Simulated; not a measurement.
# NbB2/SiC/Mg: conductance against the thickness of the layer, part 2 of 6

How fast does the current through NbB2/SiC/Mg fall with each added layer? The lower electrode is NbB2 AlB2(0001), the upper one Mg hcp(0001); the barrier is SiC wurtzite(0001) (whole bilayers). In the first transport cell, after relaxation, the nearest pair of electrode and barrier is Nb–C at 2.17 Å, along the normal, at the lower face and Mg–Si at 2.92 Å, at a slant, at the upper one. All share a net of side 3.09 Å, which strains the lower electrode by -0.6 %, the upper one by -3.1 % and the barrier by +0.0 %, against typed lattice constants near PBE's. The first steps treat the bulk electrodes alone.

PBE DFT, plane waves, PAW files (the session's first sound run).

So far: Starting point; Layer spacing of the electrode, 3 atoms, electrode NbB2 AlB2(0001).

**3. Layer spacing of the electrode, 2 atoms, electrode Mg hcp(0001)**

System of this step: Mg. It takes space group P6_3/mmc (No. 194, hexagonal). Conventional cell: a = 3.090 Å, b = 3.090 Å, c = 5.304 Å, α = 90.00°, β = 90.00°, γ = 120.00°. Nearest to Mg lie 12 Mg at 3.09 to 3.20 Å.

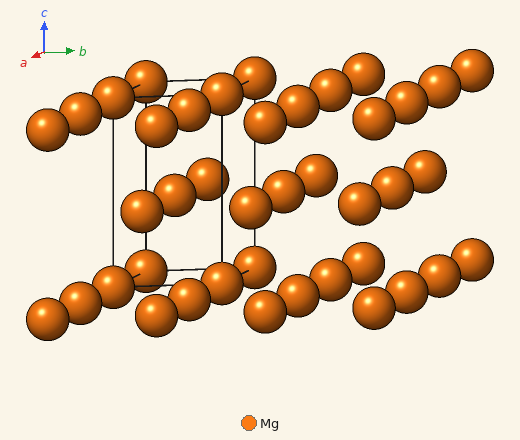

The cell of this step (magnesium orange). 3×3×1 cells are drawn. Some periodic images of atoms are drawn too.

The electrode is held to the junction's net and relaxed along the normal; its spacing is used for the ideal lead layers.

input.yaml

```yaml
crystal:
  lattice:
    - [3.09, 0.0, 0.0]
    - [-1.545, 2.6760184977, 0.0]
    - [0.0, 0.0, 5.3038871473]
  atoms:
    - { symbol: Mg, position: [0.0, 0.0, 0.0] }
    - { symbol: Mg, position: [0.3333333333, 0.6666666667, 0.5] }
kpoints:
  mp_grid: { grid: [12, 12, 6] }
scf:
  occupations: { method: fermi_dirac, width: 0.1 }
  max_iter: 150
hamiltonian:
  xc: pbe
relax:
  f_tol: 0.01
  max_steps: 40
  cell: { fix: [a, b, angles] }
```

Started as:

```bash
$ dft run input.yaml --threads 4 --pin off --max-ram 10240MiB --backend cpu --events-out ev --progress --plain --runs-dir out
```

Numbers of over 12 decimals in the logs are rounded to 6 here.

The program printed:

```text
[...]
Crystal: 2 atoms, lattice volume = 43.857 Å³
Basis set: ecut = 420 eV, 845 PW (Γ), exchange–correlation on 48×48×72 points (8 copies of the dense FFT grid, shifted against one another)
Bands: 14, of which v1, the nominal top of the filled ones, is band 10 counted from 1 (9 counted from 0)
Symmetry: 24 space group operations
[...]
k-points: 76 of 864
[...]
SCF iter   1: F=—  HF=-3847.584618 eV  |F-HF|=—  |Δ(HF+E_count)|=         —  Δρ=7.47e-4  dr2=2.70e-4  ethr=1.77e-3  ⟨swp⟩=5.1  Hψ=5346  notcnv=0
[...]
SCF iter   6: F=-3847.584344 eV  HF=-3847.584344 eV  |F-HF|=3.05e-9  |Δ(HF+E_count)|=   1.30e-7  Δρ=3.88e-6  dr2=5.87e-9  ethr=5.00e-10  ⟨swp⟩=4.0  Hψ=3082  notcnv=0
SCF 1 converged in 6 iterations: F = -3847.584344 eV  dr2 = 5.87e-9
[...]
relax step   1: F+E_penalty+E_count = -3847.58434396 eV  Δ(F+E_penalty+E_count) = +0.000e0 eV  max|allowed force component| = 8.327e-17 eV/Å  Δτ_max = 0.0000 Å  P = +2.037 GPa  Ω = 43.857 Å³  fix = [a, b, alpha, beta, gamma]  reactions: a +3.398, b +3.398 GPa  (6 SCF iters, dr2 threshold 1.00e-7 eV, accepted)
Crystal: 2 atoms, lattice volume = 43.570 Å³
[...]
SCF iter   3: F=-3847.585316 eV  HF=-3847.585316 eV  |F-HF|=8.34e-8  |Δ(HF+E_count)|=   3.30e-6  Δρ=1.86e-5  dr2=1.61e-7  ethr=1.00e-9  ⟨swp⟩=4.0  Hψ=4141  notcnv=0
SCF 2 converged in 3 iterations: F = -3847.585316 eV  dr2 = 1.61e-7
relax step   2: F+E_penalty+E_count = -3847.58531606 eV  Δ(F+E_penalty+E_count) = -9.721e-4 eV  max|allowed force component| = 1.168e-16 eV/Å  Δτ_max = 0.0000 Å  P = +2.276 GPa  Ω = 43.570 Å³  energy of the carried Pulay correction = +6.227e-6 eV  fix = [a, b, alpha, beta, gamma]  reactions: a +3.605, b +3.605 GPa  (3 SCF iters, dr2 threshold 2.00e-7 eV, accepted)
Crystal: 2 atoms, lattice volume = 43.207 Å³
[...]
SCF iter   3: F=-3847.585665 eV  HF=-3847.585665 eV  |F-HF|=9.62e-10  |Δ(HF+E_count)|=   2.71e-6  Δρ=3.68e-6  dr2=4.90e-9  ethr=1.00e-9  ⟨swp⟩=4.0  Hψ=4141  notcnv=0
SCF 3 converged in 3 iterations: F = -3847.585665 eV  dr2 = 4.90e-9
relax step   3: F+E_penalty+E_count = -3847.58566509 eV  Δ(F+E_penalty+E_count) = -3.490e-4 eV  max|allowed force component| = 7.517e-17 eV/Å  Δτ_max = 0.0000 Å  P = +2.596 GPa  Ω = 43.207 Å³  energy of the carried Pulay correction = +1.416e-5 eV  fix = [a, b, alpha, beta, gamma]  reactions: a +3.842, b +3.842 GPa  (3 SCF iters, dr2 threshold 2.00e-7 eV, accepted)
[...]
relax step   4: F+E_penalty+E_count = -3847.58568570 eV  Δ(F+E_penalty+E_count) = -2.061e-5 eV  max|allowed force component| = 1.041e-16 eV/Å  Δτ_max = 0.0000 Å  P = +2.525 GPa  Ω = 43.285 Å³  energy of the carried Pulay correction = +1.245e-5 eV  fix = [a, b, alpha, beta, gamma]  reactions: a +3.794, b +3.794 GPa  (3 SCF iters, dr2 threshold 2.74e-8 eV, accepted)
[...]
SCF iter   4: F=-3847.585673 eV  HF=-3847.585673 eV  |F-HF|=1.91e-11  |Δ(HF+E_count)|=  1.23e-10  Δρ=2.78e-7  dr2=5.21e-12  ethr=1.00e-12  ⟨swp⟩=5.0  Hψ=3892  notcnv=0
SCF 5 converged in 4 iterations: F = -3847.585673 eV  dr2 = 5.21e-12
relax step   5: F+E_penalty+E_count = -3847.58567259 eV  Δ(F+E_penalty+E_count) = +1.311e-5 eV  max|allowed force component| = 1.041e-16 eV/Å  Δτ_max = 0.0000 Å  P = +2.525 GPa  Ω = 43.285 Å³  fix = [a, b, alpha, beta, gamma]  reactions: a +3.794, b +3.794 GPa  stress off target by 1.16e-2 GPa on what of the cell is left free  SCF on the basis re-selected at this cell (its energy is not comparable with the rows above)  (4 SCF iters)
basis re-selected at this cell: Δ(F+E_penalty+E_count) = +1.311e-5 eV, ΔP = +0.000 GPa vs the last step (what re-selecting the basis moved, of the pressure what is left beyond the Pulay correction that the steps carried, after the strain that the cell walked since its last selection, with what the two solves' SCF thresholds leave and, on support functions, any second-order correction that the steps lacked; it is no m [...]
SCF converged after 4 iterations
Free energy (F): -3847.585673 eV
[...]
Internal energy: -3847.555843 eV  (E = F + TS)
E sigma→0 (E₀):  -3847.570758 eV
Entropy (-TS):   -0.029829 eV (-14.915 meV/atom)
Fermi energy:    6.150467 eV
[...]
--- Stress (GPa, compression-positive) ---
        3.793949      -0.000000      -0.000000
       -0.000000       3.793949       0.000000
       -0.000000       0.000000      -0.011588
  P = ⅓ Tr σ = 2.5254 GPa (25.254 kbar)
--- Relaxed structure (4 steps of the walk, 4 accepted, 1 SCFs on fresh bases) ---
[...]
cell:  # Å, volume = 43.2851 Å³
    - [3.090000, 0, 0]
    - [-1.545000, 2.676018, 0]
    - [0, 0, 5.234689]
  atoms:
    - { symbol: Mg, position: [9.25185853962002e-18, -5.088522196306338e-17, 0] }
    - { symbol: Mg, position: [0.333333, 0.666667, 0.500000] }
```

Run time: 2.1 s. Hardware: 4 threads of Arm Neoverse V2, shared host; peak memory 0.32 GiB.

Relaxation path:

| step | energy less that of the first step (eV) | largest force component (eV/Å) | pressure (GPa) | volume (Å³) |
| --- | --- | --- | --- | --- |
| 1 | 0.0000 | 0.0000 | 2.04 | 43.86 |
| 2 | -0.0010 | 0.0000 | 2.28 | 43.57 |
| 3 | -0.0013 | 0.0000 | 2.60 | 43.21 |
| 4 | -0.0013 | 0.0000 | 2.53 | 43.29 |
| 5* | -0.0013 | 0.0000 | 2.53 | 43.29 |

Relaxation steps marked * repeat the geometry before them on a plane-wave basis chosen anew for their cell, so energy and pressure can jump there.

Forces are held to the 24 operations that the run works with; a distortion that breaks them can't arise in this run.

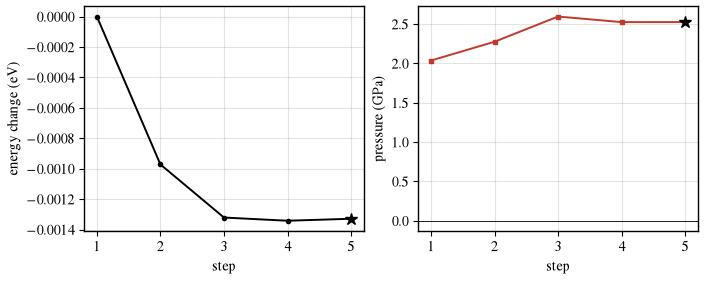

Energy and pressure along the relaxation. Stars mark steps on a basis chosen anew.

| conventional cell, symmetrised | before | after | change |
| --- | --- | --- | --- |
| a (Å) | 3.090 | 3.090 | +0.0 % |
| b (Å) | 3.090 | 3.090 | +0.0 % |
| c (Å) | 5.304 | 5.235 | -1.3 % |
| volume (Å³/atom) | 21.93 | 21.64 | -1.3 % |

The relaxed structure:

```
Mg
1.0
     3.09000    0.00000    0.00000
    -1.54500    2.67602    0.00000
     0.00000    0.00000    5.23469
Mg
2
Direct
  0.00000 0.00000 0.00000
  0.33333 0.66667 0.50000
```

This step gave:

```yaml
free_energy: -3847.5857 eV
fermi_energy: 6.150 eV
pressure: 2.525 GPa
```

**4. Relaxation**

System of this step: NbB2/SiC/Mg. The cell holds 18 atoms: 4 B, 2 Nb, 4 C, 4 Si and 4 Mg. Cell: a = 3.090 Å, b = 3.090 Å, c = 41.487 Å, α = 90.0°, β = 90.0°, γ = 120.0°. Vacuum lies along c.

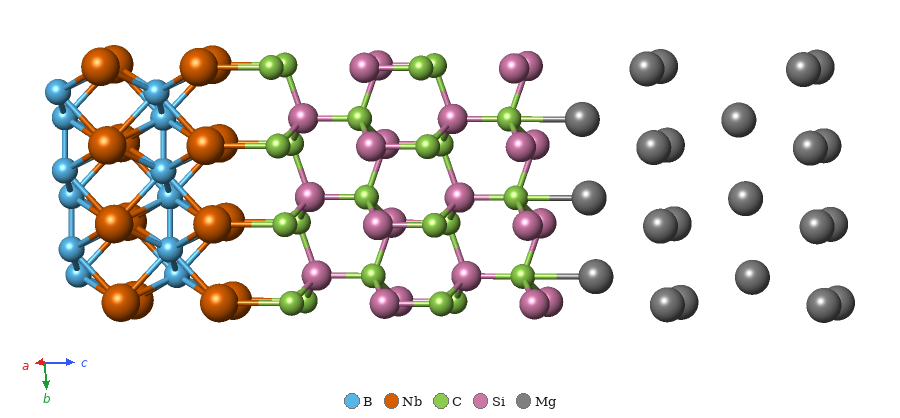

The cell of this step (boron blue, niobium orange, carbon green, silicon pink, magnesium grey). Bonds to atoms that aren't drawn are left out. 1×3×1 cells are drawn. Some periodic images of atoms are drawn too.

The starting distances are typed guesses, too rough for a quantity that is exponential in distance. A short slab in vacuum serves: only the barrier and the layers next to it are taken over, and later cells can add or drop layers in the barrier's middle. The dipole correction removes the field that unlike faces would set up across the vacuum.

input.yaml

```yaml
crystal:
  lattice:
    - [3.09, 0.0, 0.0]
    - [-1.545, 2.6760184977, 0.0]
    - [0.0, 0.0, 41.4867776446]
  atoms:
    - { symbol: B, position: [0.33333333, 0.66666667, 0.1928325229] }
    - { symbol: B, position: [0.66666667, 0.33333333, 0.1928325229] }
    - { symbol: Nb, position: [0.0, 0.0, 0.2330253931] }
    - { symbol: B, position: [0.33333333, 0.66666667, 0.2732182633] }
    - { symbol: B, position: [0.66666667, 0.33333333, 0.2732182633] }
    - { symbol: Nb, position: [0.0, 0.0, 0.3134111335] }
    - { symbol: C, position: [0.0, 0.0, 0.3724660936] }
    - { symbol: Si, position: [0.33333333, 0.66666667, 0.3874976298] }
    - { symbol: C, position: [0.33333333, 0.66666667, 0.4335698993] }
    - { symbol: Si, position: [0.0, 0.0, 0.4486014355] }
    - { symbol: C, position: [0.0, 0.0, 0.494673705] }
    - { symbol: Si, position: [0.33333333, 0.66666667, 0.5097052412] }
    - { symbol: C, position: [0.33333333, 0.66666667, 0.5557775107] }
    - { symbol: Si, position: [0.0, 0.0, 0.5708090469] }
    - { symbol: Mg, position: [0.33333333, 0.66666667, 0.6153996134] }
    - { symbol: Mg, position: [0.0, 0.0, 0.6793222346] }
    - { symbol: Mg, position: [0.33333333, 0.66666667, 0.7432448559] }
    - { symbol: Mg, position: [0.0, 0.0, 0.8071674771] }
kpoints:
  mp_grid: { grid: [8, 8, 1] }
scf:
  occupations: { method: fermi_dirac, width: 0.1 }
  max_iter: 150
hamiltonian:
  xc: pbe
efield:
  axis: 3
  dipole_correction: true
relax:
  f_tol: 0.04
  max_steps: 60
output:
  forces: true
```

The program printed:

```text
[...]
Crystal: 18 atoms, lattice volume = 343.050 Å³
Basis set: ecut = 420 eV, 6667 PW (Γ), exchange–correlation on 48×48×576 points (8 copies of the dense FFT grid, shifted against one another)
Bands: 73, of which v1, the nominal top of the filled ones, is band 55 counted from 1 (54 counted from 0)
Symmetry: 6 space group operations
[...]
k-points: 10 of 64 (time reversal used)
[...]
SCF iter   1: F=—  HF=-20972.252331 eV  |F-HF|=—  |Δ(HF+E_count)|=         —  Δρ=5.18e-3  dr2=2.83e0  ethr=1.77e-3  p=0.111 e·Å  D=5.85e-2 V/Å  ΔV_dip=-2.43 eV  dr2_dipole=1.64e-1  V_vac-E_F(+/−)=3.63/6.05 eV  ⟨swp⟩=15.3  Hψ=5008  notcnv=0  defer=21
efield: sawtooth ramp at fractional position 0.9500 (placed from the atoms, in the widest stretch of the axis that holds none; the zero of the levels goes with the place), width 0.1000; the density the first Hamiltonian is built on has a dipole p = 0.111 e·Å; the dipole correction subtracts the counter field D = 5.85e-2 V/Å, which shifts the + side's vacuum level by -2.43 eV against the − side's; the planar-averaged density in the ramp window peaks in size at 5.1e-5 e/Å³
[...]
SCF iter   2: F=—  HF=-20972.161943 eV  |F-HF|=—  |Δ(HF+E_count)|=   9.04e-2  Δρ=3.31e-3  dr2=9.78e-1  ethr=1.77e-3  p=0.108 e·Å  D=5.69e-2 V/Å  ΔV_dip=-2.36 eV  dr2_dipole=1.61e-3  V_vac-E_F(+/−)=3.87/6.23 eV  ⟨swp⟩=3.5  Hψ=1032  notcnv=0  defer=37
[...]
SCF iter   7: F=-20972.117561 eV  HF=-20972.117576 eV  |F-HF|=1.53e-5  |Δ(HF+E_count)|=   2.20e-6  Δρ=2.13e-5  dr2=1.43e-5  ethr=3.64e-8  p=0.114 e·Å  D=6.02e-2 V/Å  ΔV_dip=-2.50 eV  dr2_dipole=2.92e-6  V_vac-E_F(+/−)=3.73/6.23 eV  ⟨swp⟩=5.1  Hψ=2349  notcnv=0
WARN: efield: at this solve's end the planar-averaged density reaches 1.31e-5 e/Å³ inside the ramp window [0.9259, 0.0741] (bound 1e-5 e/Å³); the window's nearer edge stands 4.93 Å from this solve's nearest atom along the axis. Its work functions, free energy, forces, stress, dipole, levels and responses can be off, and this figure does not tell by how much. A short vacuum, a low `basis.ecutwfc` or `basis.ecutrho_ratio` and negative occupations (`scf.occupations.method`) can put density there. See the manual's quickstart, § The vacuum guard
SCF 1 converged in 7 iterations: F = -20972.117561 eV  dr2 = 1.43e-5
[...]
relax step   1: F+E_penalty+E_count = -20972.11756070 eV  Δ(F+E_penalty+E_count) = +0.000e0 eV  max|allowed force component| = 1.775e0 eV/Å  Δτ_max = 0.0000 Å  (7 SCF iters, dr2 threshold 4.00e-5 eV, accepted)
[...]
SCF iter   1: F=—  HF=-20973.251069 eV  |F-HF|=—  |Δ(HF+E_count)|=         —  Δρ=1.97e-2  dr2=4.16e0  ethr=3.10e-3  p=0.114 e·Å  D=6.02e-2 V/Å  ΔV_dip=-2.50 eV  dr2_dipole=8.77e-2  V_vac-E_F(+/−)=3.73/6.23 eV  ⟨swp⟩=5.8  Hψ=2416  notcnv=0  defer=29
efield: sawtooth ramp at fractional position 0.9500 (handed on by an earlier solve), width 0.1000; the density the first Hamiltonian is built on has a dipole p = 0.114 e·Å; the dipole correction subtracts the counter field D = 6.02e-2 V/Å, which shifts the + side's vacuum level by -2.50 eV against the − side's; the planar-averaged density in the ramp window peaks in size at 1.4e-5 e/Å³
[...]
SCF iter   2: F=—  HF=-20972.951191 eV  |F-HF|=—  |Δ(HF+E_count)|=   3.00e-1  Δρ=1.07e-2  dr2=1.14e0  ethr=3.10e-3  p=0.104 e·Å  D=5.49e-2 V/Å  ΔV_dip=-2.28 eV  dr2_dipole=1.88e-1  V_vac-E_F(+/−)=3.71/5.99 eV  ⟨swp⟩=3.2  Hψ=1360  notcnv=0  defer=44
[...]
SCF iter   6: F=-20972.709207 eV  HF=-20972.709287 eV  |F-HF|=8.06e-5  |Δ(HF+E_count)|=   3.32e-5  Δρ=9.45e-5  dr2=7.35e-5  ethr=9.09e-8  p=0.116 e·Å  D=6.10e-2 V/Å  ΔV_dip=-2.53 eV  dr2_dipole=2.36e-5  V_vac-E_F(+/−)=3.70/6.23 eV  ⟨swp⟩=4.1  Hψ=3054  notcnv=0
[...]
SCF 2 converged in 6 iterations: F = -20972.709207 eV  dr2 = 7.35e-5
relax step   2: F+E_penalty+E_count = -20972.70920658 eV  Δ(F+E_penalty+E_count) = -5.916e-1 eV  max|allowed force component| = 1.173e0 eV/Å  Δτ_max = 0.1940 Å  (6 SCF iters, dr2 threshold 1.00e-4 eV, accepted)
[...]
SCF iter   6: F=-20972.877582 eV  HF=-20972.877616 eV  |F-HF|=3.44e-5  |Δ(HF+E_count)|=   1.68e-5  Δρ=3.22e-5  dr2=2.54e-5  ethr=7.82e-8  p=0.113 e·Å  D=5.95e-2 V/Å  ΔV_dip=-2.47 eV  dr2_dipole=1.22e-5  V_vac-E_F(+/−)=3.69/6.16 eV  ⟨swp⟩=3.7  Hψ=2874  notcnv=0
[...]
SCF 3 converged in 6 iterations: F = -20972.877582 eV  dr2 = 2.54e-5
[...]
relax step   3: F+E_penalty+E_count = -20972.87758179 eV  Δ(F+E_penalty+E_count) = -1.684e-1 eV  max|allowed force component| = 1.939e-1 eV/Å  Δτ_max = 0.1450 Å  (6 SCF iters, dr2 threshold 8.60e-5 eV, accepted)
[...]
relax step   4: F+E_penalty+E_count = -20972.88508629 eV  Δ(F+E_penalty+E_count) = -7.505e-3 eV  max|allowed force component| = 8.138e-2 eV/Å  Δτ_max = 0.0663 Å  (6 SCF iters, dr2 threshold 2.35e-6 eV, accepted)
SCF iter   1: F=—  HF=-20972.886499 eV  |F-HF|=—  |Δ(HF+E_count)|=         —  Δρ=3.79e-4  dr2=3.60e-3  ethr=1.97e-5  p=0.113 e·Å  D=5.99e-2 V/Å  ΔV_dip=-2.48 eV  dr2_dipole=3.58e-6  V_vac-E_F(+/−)=3.69/6.17 eV  ⟨swp⟩=3.9  Hψ=1566  notcnv=0  defer=39
[...]
SCF iter   6: F=-20972.886378 eV  HF=-20972.886378 eV  |F-HF|=3.18e-8  |Δ(HF+E_count)|=   2.48e-7  Δρ=2.64e-6  dr2=5.80e-8  ethr=9.09e-11  p=0.114 e·Å  D=6.00e-2 V/Å  ΔV_dip=-2.49 eV  dr2_dipole=1.99e-8  V_vac-E_F(+/−)=3.69/6.17 eV  ⟨swp⟩=4.6  Hψ=3164  notcnv=0
[...]
SCF 5 converged in 6 iterations: F = -20972.886378 eV  dr2 = 5.80e-8
relax step   5: F+E_penalty+E_count = -20972.88637822 eV  Δ(F+E_penalty+E_count) = -1.292e-3 eV  max|allowed force component| = 7.195e-3 eV/Å  Δτ_max = 0.0163 Å  (6 SCF iters, accepted)
SCF converged after 6 iterations
Free energy (F): -20972.886378 eV
[...]
Internal energy: -20972.739645 eV  (E = F + TS)
E sigma→0 (E₀):  -20972.813012 eV
Entropy (-TS):   -0.146733 eV (-8.152 meV/atom)
Fermi energy:    5.234536 eV
Dipole field:    D = 0.059809 V/Å  (p = 0.113386 e·Å, saw-weighted, corrected)
Work function:   Φ+ = 3.6881 eV   Φ− = 6.1697 eV
Levels:          The Fermi level and band energies are counted from a zero that moves with the ramp; work functions are not
Vacuum region:   at the solve's end the planar-averaged density reaches 2.20e-5 e/Å³ inside the ramp window [0.9259, 0.0741] (bound 1e-5 e/Å³)
[...]
--- Forces (eV/Å), atoms counted from 1 ---
  atom   1  B      0.00000000    -0.00000000    -0.00038427
  atom   2  B      0.00000000     0.00000000     0.00038367
  atom   3  Nb     0.00000000    -0.00000000    -0.00201270
  atom   4  B      0.00000000    -0.00000000    -0.00056698
  atom   5  B      0.00000000     0.00000000    -0.00107517
  atom   6  Nb     0.00000000    -0.00000000     0.00086298
  atom   7  C      0.00000000    -0.00000000     0.00396080
  atom   8  Si    -0.00000000     0.00000000    -0.00498062
  atom   9  C      0.00000000     0.00000000     0.00031624
  atom  10  Si     0.00000000    -0.00000000    -0.00058642
  atom  11  C      0.00000000    -0.00000000     0.00395028
  atom  12  Si     0.00000000     0.00000000    -0.00285328
  atom  13  C      0.00000000     0.00000000     0.00718609
  atom  14  Si     0.00000000    -0.00000000    -0.00647455
  atom  15  Mg     0.00000000     0.00000000     0.00060759
  atom  16  Mg     0.00000000     0.00000000     0.00280173
  atom  17  Mg    -0.00000000    -0.00000000    -0.00012061
  atom  18  Mg     0.00000000     0.00000000    -0.00116813
  max |Σ_I F_I| component: 1.53e-4 eV/Å
--- Relaxed structure (5 steps of the walk, 5 accepted, 0 SCFs on fresh bases) ---
  F+E_penalty+E_count = -20972.88637822 eV   max|allowed force component| = 7.195e-3 eV/Å
  atoms:
    - { symbol: B, position: [0.333333, 0.666667, 0.196953] }
    - { symbol: B, position: [0.666667, 0.333333, 0.196978] }
    - { symbol: Nb, position: [-5.616880082512159e-17, 1.9874362520984954e-17, 0.236227] }
    - { symbol: B, position: [0.333333, 0.666667, 0.276735] }
    - { symbol: B, position: [0.666667, 0.333333, 0.276683] }
    - { symbol: Nb, position: [-5.825949202868894e-17, 1.9874362520984954e-17, 0.315398] }
    - { symbol: C, position: [-6.986938379629322e-17, 1.9874362520984954e-17, 0.367708] }
    - { symbol: Si, position: [0.333333, 0.666667, 0.381636] }
    - { symbol: C, position: [0.333333, 0.666667, 0.428520] }
    - { symbol: Si, position: [-7.135022530142278e-17, 1.9874362520984954e-17, 0.442983] }
    - { symbol: C, position: [-7.046297505341122e-17, 1.987436252098495e-17, 0.489570] }
    - { symbol: Si, position: [0.333333, 0.666667, 0.504113] }
    - { symbol: C, position: [0.333333, 0.666667, 0.550757] }
    - { symbol: Si, position: [-6.995285195552279e-17, 1.987436252098494e-17, 0.566002] }
    - { symbol: Mg, position: [0.333333, 0.666667, 0.621656] }
    - { symbol: Mg, position: [-5.185771152958238e-17, 1.9874362520984964e-17, 0.685028] }
    - { symbol: Mg, position: [0.333333, 0.666667, 0.747874] }
    - { symbol: Mg, position: [-5.3443078217651355e-17, 1.9874362520984954e-17, 0.811953] }
```

Wall time 24 s (4 threads); peak memory 0.93 GiB.

(Continued in part 3 of 6.)

[Logs are printed without paths, hosts, clocks, repeated set-up lines and the standing remarks that a program may print on its own settings, such as how far it seeks lower states.]

[Hosts, paths, dates, database ids (printed as entryN), source tags and the programs' standing remarks are cut or masked in the printed files.]
